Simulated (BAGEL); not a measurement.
**C2H8GaN (SMILES [CH3][Ga]([CH3])[NH2]): levels of theory compared**

Wanted: a comparison of 4 runs (B3LYP/6-31G*, B3LYP/cc-pVDZ, PBE0/cc-pVDZ, RI-MP2/cc-pVDZ) of C2H8GaN. 

The calculation is run with BAGEL 1.2.2.

2 further runs of the same task are left out: 2 set aside as unsound or not needed.

## (1) Starting point

The species is C2H8GaN (12 atoms), meant as a singlet with charge 0. As SMILES, `[CH3][Ga]([CH3])[NH2]`. The coordinates come from a PBE0-D4/def2-TZVP relaxation.

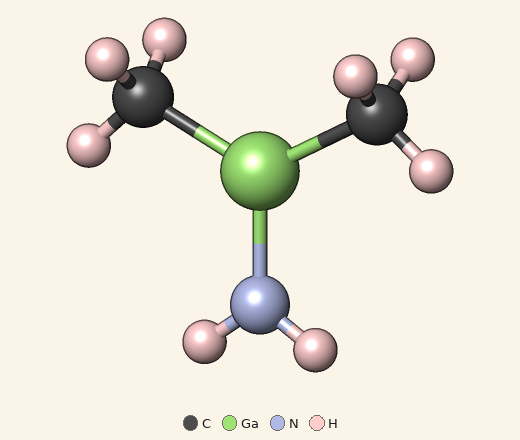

Viewed from a chosen angle; carbon dark grey, gallium green, nitrogen light blue, hydrogen pink.

## (2) A single-point energy at B3LYP/6-31G(d) (density fitting with cc-pvqz-jkfit, spherical functions) (run 1)

Input file input.json:

```json
{ "bagel": [

{
  "title": "molecule",
  "basis": "6-31gs.json",
  "df_basis": "cc-pvqz-jkfit",
  "angstrom": "true",
  "geometry": [
    { "atom": "C", "xyz": [   -0.496600,    1.795100,   -0.383100 ] },
    { "atom": "Ga", "xyz": [   -0.078800,   -0.097900,   -0.052000 ] },
    { "atom": "C", "xyz": [    1.442300,   -0.783000,    0.989400 ] },
    { "atom": "N", "xyz": [   -1.206800,   -1.333200,   -0.779100 ] },
    { "atom": "H", "xyz": [   -1.389900,    1.910300,   -0.999000 ] },
    { "atom": "H", "xyz": [   -0.659300,    2.323300,    0.559900 ] },
    { "atom": "H", "xyz": [    0.336100,    2.290100,   -0.889200 ] },
    { "atom": "H", "xyz": [    1.414300,   -0.397200,    2.011600 ] },
    { "atom": "H", "xyz": [    1.443400,   -1.873300,    1.034100 ] },
    { "atom": "H", "xyz": [    2.387700,   -0.456700,    0.548400 ] },
    { "atom": "H", "xyz": [   -2.017200,   -1.104900,   -1.329400 ] },
    { "atom": "H", "xyz": [   -1.098200,   -2.328000,   -0.677500 ] }
  ]
},
{ "title": "ks", "xc_func": "b3lyp" },
{ "title": "print", "file": "orbitals.molden", "orbitals": "true" }

]}
```

The basis set 6-31G* is read from a file made from the Basis Set Exchange's data (not shown).

On the command line:

```bash
$ BAGEL_NUM_THREADS=1 BAGEL input.json > input.out
```

Log:

```text
* using 1 threads per process

  ===============================================================
  ===============================================================

  *** Geometry ***

  { "atom" : "C", "xyz" : [     -0.938438,      3.392247,     -0.723954 ] },
  { "atom" : "Ga", "xyz" : [     -0.148910,     -0.185004,     -0.098266 ] },
  { "atom" : "C", "xyz" : [      2.725552,     -1.479656,      1.869695 ] },
[... 8 lines of this table left out ...]
  { "atom" : "H", "xyz" : [     -2.075297,     -4.399282,     -1.280289 ] },

  Number of auxiliary basis functions:      944

  Since a DF basis is specified, we compute 2- and 3-index integrals:
    o Being stored without compression. Storage requirement is 0.061 GB

  Number of basis functions:       90
  Number of electrons      :       58

    * METHOD: MOLECULE                             1.24

  *** Kohn-Sham DFT ***

    * Removing 22382 points whose weight is below 1.00e-10
    * Grid points: 156490

  === Nuclear Repulsion ===
   277.3089924280

       - DIIS with orbital gradients will be used.

  === KS iteration (b3lyp / 6-31gs.json) ===
      0      -1967.05385692          0.10235363           0.83
      1      -1817.98858433          0.19089332           0.83
      2      -1961.91171423          0.10330063           0.79
[... 26 lines of this table left out ...]
     29      -2060.42530860          0.00000001           0.80
    * SCF iteration converged.

    * Permanent dipole moment:
           (    0.112020,     0.121649,     0.070229) a.u.

    * METHOD: KS                                  24.96

    * METHOD: PRINT                                0.01

  ===============================================================
```

Run time: 27 s. Hardware: 1 thread of Intel Xeon Platinum 8375C at 2.90GHz (Ice Lake), shared host; peak memory 0.7 GiB.

## (3) A single-point energy at B3LYP/cc-pVDZ (density fitting with cc-pvqz-jkfit) (run 2)

Input file dft.json:

```json
{ "bagel" : [

{
  "title" : "molecule",
  "basis" : "cc-pvdz.json",
  "df_basis" : "cc-pvqz-jkfit",
  "angstrom" : true,
  "geometry" : [
    { "atom" : "C", "xyz" : [      -0.496600,       1.795100,      -0.383100 ] },
    { "atom" : "Ga", "xyz" : [      -0.078800,      -0.097900,      -0.052000 ] },
    { "atom" : "C", "xyz" : [       1.442300,      -0.783000,       0.989400 ] },
    { "atom" : "N", "xyz" : [      -1.206800,      -1.333200,      -0.779100 ] },
    { "atom" : "H", "xyz" : [      -1.389900,       1.910300,      -0.999000 ] },
    { "atom" : "H", "xyz" : [      -0.659300,       2.323300,       0.559900 ] },
    { "atom" : "H", "xyz" : [       0.336100,       2.290100,      -0.889200 ] },
    { "atom" : "H", "xyz" : [       1.414300,      -0.397200,       2.011600 ] },
    { "atom" : "H", "xyz" : [       1.443400,      -1.873300,       1.034100 ] },
    { "atom" : "H", "xyz" : [       2.387700,      -0.456700,       0.548400 ] },
    { "atom" : "H", "xyz" : [      -2.017200,      -1.104900,      -1.329400 ] },
    { "atom" : "H", "xyz" : [      -1.098200,      -2.328000,      -0.677500 ] }
  ]
},

{
  "title" : "ks",
  "xc_func" : "b3lyp",
  "charge" : 0
},

{
  "title" : "print",
  "file" : "orbitals.molden",
  "orbitals" : true
}

]}
```

The basis set cc-pVDZ is read from a file made from the Basis Set Exchange's data (not shown).

On the command line:

```bash
$ BAGEL_NUM_THREADS=1 BAGEL dft.json > dft.out
```

Log:

```text
* using 1 threads per process

  ===============================================================
  ===============================================================

  *** Geometry ***

  { "atom" : "C", "xyz" : [     -0.938438,      3.392247,     -0.723954 ] },
  { "atom" : "Ga", "xyz" : [     -0.148910,     -0.185004,     -0.098266 ] },
  { "atom" : "C", "xyz" : [      2.725552,     -1.479656,      1.869695 ] },
[... 8 lines of this table left out ...]
  { "atom" : "H", "xyz" : [     -2.075297,     -4.399282,     -1.280289 ] },

  Number of auxiliary basis functions:      944

  Since a DF basis is specified, we compute 2- and 3-index integrals:
    o Being stored without compression. Storage requirement is 0.090 GB

  Number of basis functions:      109
  Number of electrons      :       58

    * METHOD: MOLECULE                             1.29

  *** Kohn-Sham DFT ***

    * Removing 22382 points whose weight is below 1.00e-10
    * Grid points: 156490

  === Nuclear Repulsion ===
   277.3089924280

       - DIIS with orbital gradients will be used.

  === KS iteration (b3lyp / cc-pvdz.json) ===
      0      -2023.94430023          0.08124987           0.98
      1      -1942.25742216          0.20828337           0.98
      2      -1993.71128266          0.13055500           1.00
[... 18 lines of this table left out ...]
     21      -2060.67885867          0.00000001           0.91
    * SCF iteration converged.

    * Permanent dipole moment:
           (    0.124424,     0.135407,     0.078542) a.u.

    * METHOD: KS                                  22.48

    * METHOD: PRINT                                0.02

  ===============================================================
```

Run time: 25 s. Hardware: 1 thread of Intel Xeon Platinum 8375C at 2.90GHz (Ice Lake), shared host; peak memory 0.82 GiB.

Run 3 isn't shown in full; the table further down has it.

## (4) A single-point energy at RI-MP2/cc-pVDZ (density fitting with cc-pvqz-jkfit) (run 4)

Input file calc.json:

```json
{ "bagel" : [

{
  "title" : "molecule",
  "basis" : "cc-pvdz.json",
  "df_basis" : "cc-pvqz-jkfit",
  "angstrom" : true,
  "geometry" : [
    { "atom" : "C", "xyz" : [      -0.496600,       1.795100,      -0.383100 ] },
    { "atom" : "Ga", "xyz" : [      -0.078800,      -0.097900,      -0.052000 ] },
    { "atom" : "C", "xyz" : [       1.442300,      -0.783000,       0.989400 ] },
    { "atom" : "N", "xyz" : [      -1.206800,      -1.333200,      -0.779100 ] },
    { "atom" : "H", "xyz" : [      -1.389900,       1.910300,      -0.999000 ] },
    { "atom" : "H", "xyz" : [      -0.659300,       2.323300,       0.559900 ] },
    { "atom" : "H", "xyz" : [       0.336100,       2.290100,      -0.889200 ] },
    { "atom" : "H", "xyz" : [       1.414300,      -0.397200,       2.011600 ] },
    { "atom" : "H", "xyz" : [       1.443400,      -1.873300,       1.034100 ] },
    { "atom" : "H", "xyz" : [       2.387700,      -0.456700,       0.548400 ] },
    { "atom" : "H", "xyz" : [      -2.017200,      -1.104900,      -1.329400 ] },
    { "atom" : "H", "xyz" : [      -1.098200,      -2.328000,      -0.677500 ] }
  ]
},

{ "title" : "hf" },

{ "title" : "mp2", "ncore" : 12 }

]}
```

The basis set cc-pVDZ is read from a file made from the Basis Set Exchange's data (not shown).

On the command line:

```bash
$ BAGEL_NUM_THREADS=1 BAGEL calc.json > calc.out
```

Log:

```text
* using 1 threads per process

  ===============================================================
  ===============================================================

  *** Geometry ***

  { "atom" : "C", "xyz" : [     -0.938438,      3.392247,     -0.723954 ] },
  { "atom" : "Ga", "xyz" : [     -0.148910,     -0.185004,     -0.098266 ] },
  { "atom" : "C", "xyz" : [      2.725552,     -1.479656,      1.869695 ] },
[... 8 lines of this table left out ...]
  { "atom" : "H", "xyz" : [     -2.075297,     -4.399282,     -1.280289 ] },

[... 23 lines left out ...]
    * SCF iteration converged.
[... 1 line left out ...]
    * Permanent dipole moment:
[... 2 lines left out ...]
    * METHOD: HF                                   4.11

  *** RHF ***

  === Nuclear Repulsion ===
   277.3089924280

      * DIIS with orbital gradients will be used.

  === RHF iteration (cc-pvdz.json) ===
      0      -2058.08752311          0.00000000           0.27
    * SCF iteration converged.

    * Permanent dipole moment:
           (    0.065129,     0.070332,     0.039994) a.u.

  === DF-MP2 calculation ===

    * freezing 12 orbitals
    * 3-index integral transformation done
    * assembly done

      MP2 correlation energy:   -0.5595033778      0.18

      MP2 total energy:       -2058.6470264875

    * METHOD: MP2                                  0.76

  ===============================================================
```

Run time: 6.6 s. Hardware: 1 thread of Intel Xeon Platinum 8375C at 2.90GHz (Ice Lake), shared host; peak memory 0.3 GiB.

## (5) Overview of the runs

| run | level | frozen core orbitals | energy (Eh) | dipole moment (D) | HOMO energy (eV) | LUMO energy (eV) | wall time |
| --- | --- | --- | --- | --- | --- | --- | --- |
| 1 | B3LYP/6-31G* (density fitting with cc-pvqz-jkfit, spherical functions) | – | -2060.425309 | 0.46 | -6.44 | 0.13 | 27 s |
| 2 | B3LYP/cc-pVDZ (density fitting with cc-pvqz-jkfit) | – | -2060.678859 | 0.51 | -6.51 | 0.12 | 25 s |
| 3 | PBE0/cc-pVDZ (density fitting with cc-pvqz-jkfit) | – | -2060.209386 | 0.46 | -6.76 | 0.38 | 23 s |
| 4 | RI-MP2/cc-pVDZ (density fitting with cc-pvqz-jkfit) | 12 | -2058.647026 | – | – | – | 6.6 s |

## (6) Summary of results

| quantity | value |
| --- | --- |
| run 4: total energy | -2058.64703 Eh |
| run 4: correlation energy (12 core orbitals frozen) | -559.5 mEh |

**Reading.** Over runs 1, 2, 3 the dipole moment (its size) runs from 0.46 D (B3LYP/6-31G*) to 0.51 D (B3LYP/cc-pVDZ). Over runs 1, 2, 3 the HOMO–LUMO gap runs from 6.57 eV (B3LYP/6-31G*) to 7.14 eV (PBE0/cc-pVDZ). The two ends differ in method and basis. Totals of different functionals can't be ranked against each other. All runs together took 81 s, the longest 27 s.
